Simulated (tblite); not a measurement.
## Run report: C3H6N2, frequency calculation

The run: frequency calculation of C3H6N2, SMILES C1=CNCN1. Method and program: GFN2-xTB harmonic vibrations, gas phase (tblite 0.8.0).

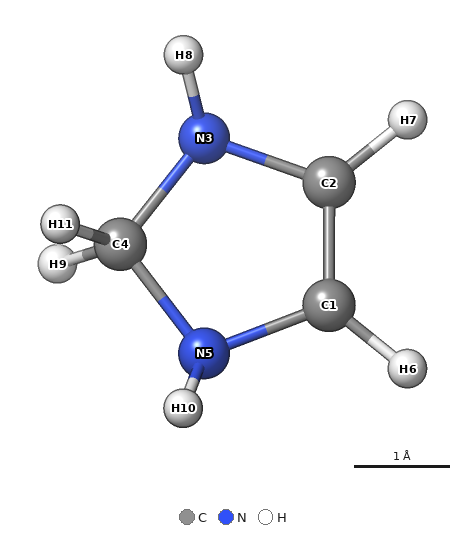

**Figure 1.** The structure as given in the input (ball-and-stick view, seen at an oblique angle; atoms are numbered from 1 in the order of the input). Bond lengths as drawn: C–C 1.33 Å, C–H 1.07 to 1.10 Å, C–N 1.41 to 1.46 Å and H–N 1.01 Å.

The input:
```
{"job": {"kind": "ir", "xc": "GFN2-xTB", "basis": "xTB"}, "charge": 0, "multiplicity": 1}
C      0.033064    -1.143011     0.282844
C     -1.080199    -0.466644     0.014251
N     -0.794071     0.893769    -0.218489
C      0.662605     1.010946    -0.194759
N      1.154979    -0.290556     0.252376
H      0.157028    -2.169724     0.561845
H     -2.098557    -0.798852     0.019394
H     -1.248360     1.294893    -1.029747
H      0.948691     1.775692     0.544612
H      1.954560    -0.649941    -0.254535
H      1.081118     1.311074    -1.172107
```

The first line tells a small driver script what to run in tblite; the rest is the geometry in Å.

Hardware: 1 CPU thread, shared host.

Launched with:
```bash
OMP_NUM_THREADS=1 python <driver script> task.json out
```

What the program printed:
```
mode    cm-1     km/mol
  1     138.5      1.35
  2     430.2     52.89
  3     608.9     69.89
  4     679.3    250.86
  5     754.0     30.77
  6     757.6      2.75
  7     823.8     19.00
  8     829.3     13.95
  9     988.2      5.21
 10     998.2     32.70
 11    1052.1     23.03
 12    1098.8      2.54
 13    1109.3      2.79
 14    1155.0     17.58
 15    1179.8      2.12
 16    1234.8     24.71
 17    1271.2     12.60
 18    1333.7     89.32
 19    1362.7     36.70
 20    1501.7      7.77
 21    1676.6     41.28
 22    2770.8    108.12
 23    2856.1     77.22
 24    3162.4      7.00
 25    3178.6     41.42
 26    3370.5      0.88
 27    3374.7     23.58
ZPE 237.441  H(298)-E 252.066  G(298)-E 165.909 kJ/mol  S 288.97 J/(mol K)
```

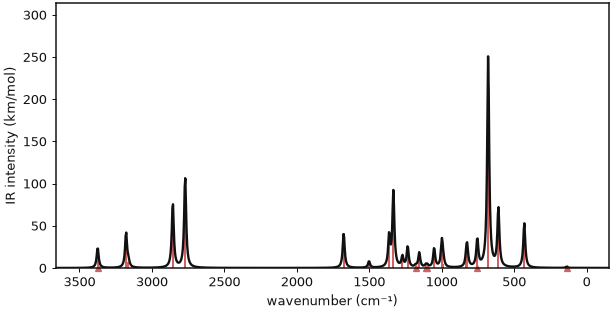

**Figure 2.** Harmonic infrared spectrum, unscaled: sticks (degenerate modes added up, dark ones marked on the axis) with a Lorentzian envelope of 16 cm⁻¹ full width, scaled to the tallest stick. 27 modes from 138 to 3375 cm⁻¹, none imaginary. The strongest line is at 679 cm⁻¹ (251 km/mol).

Key numbers:

- outcome: converged
- total energy: −415.9681 eV
- zero-point energy: 56.7500 kcal/mol
- peak memory: 0.39 GiB

Time and hardware: the GFN2-xTB harmonic vibrations run behind this (11 atoms in its input) took 0.49 s of wall time on one thread of Intel Xeon Platinum 8175M. The machine was shared, so the time is rough.
